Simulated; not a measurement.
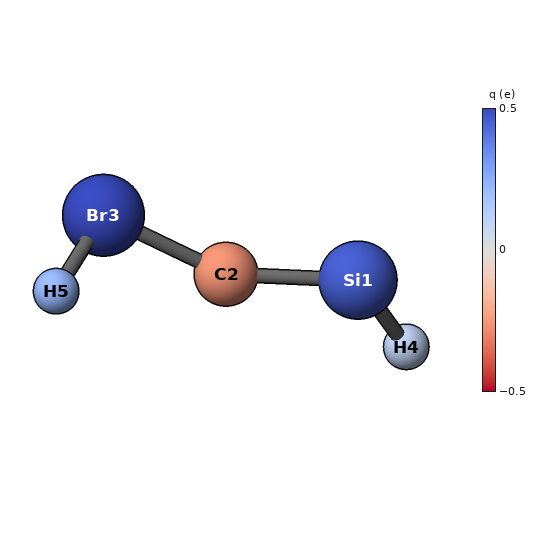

Atoms are coloured by their Mulliken charges. State: charge +1, singlet. The computed structure is the end point of a PBE-D4/def2-SVP optimisation. No frequency run is at hand to confirm it as a minimum. Method: RKS PBE-D4/def2-SVP.

Give the Mulliken charges atom by atom.

| atom | value (e) |
| --- | --- |
| Si1 | 0.45 |
| C2 | −0.26 |
| Br3 | 0.50 |
| H4 | 0.10 |
| H5 | 0.21 |

Mulliken values depend strongly on the basis set and can even reverse the polarity of a bond.

Cost: the run behind this (5 atoms in its input) took 26 s of wall time on 2 threads of Arm Neoverse V1. The host was shared, so the time is rough. The program was a development build.
